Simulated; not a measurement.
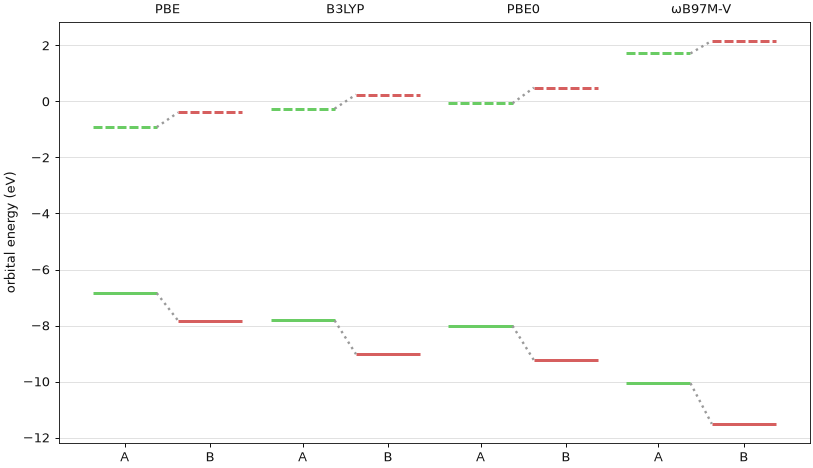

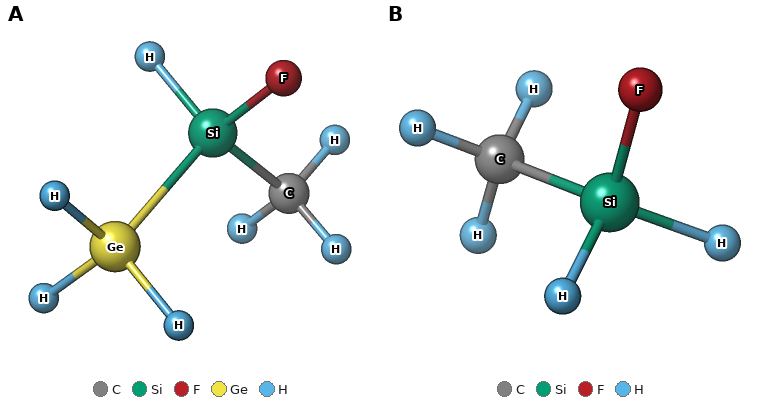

One change: A, CH₇FGeSi (SMILES C[Si@H](F)[GeH3]), becomes B, CH₅FSi (SMILES C[SiH2]F). GeH₃ on Si is replaced by H. HOMO (solid) and LUMO (dashed) computed in def2-TZVPP at PBE0-D4/def2-TZVP geometries, both minima by their frequencies, gas phase. Empty levels above zero depend strongly on the basis.

Q: What does the change do to HOMO and LUMO?

A: PBE: the HOMO falls by 0.98 eV, the LUMO rises by 0.52 eV, and the separation goes from 5.93 to 7.43 eV. B3LYP: the HOMO falls by 1.20 eV, the LUMO rises by 0.50 eV, and the separation goes from 7.56 to 9.27 eV. PBE0: the HOMO falls by 1.23 eV, the LUMO rises by 0.56 eV, and the separation goes from 7.94 to 9.73 eV. ωB97M-V: the HOMO falls by 1.45 eV, the LUMO rises by 0.45 eV, and the separation goes from 11.78 to 13.68 eV.

Q: Do the functionals agree on the effect?

A: They agree on the direction for both levels; the HOMO shift lies between −1.45 and −0.98 eV and the LUMO shift between 0.45 and 0.56 eV, while the separations themselves differ by up to 6.2 eV between functionals.
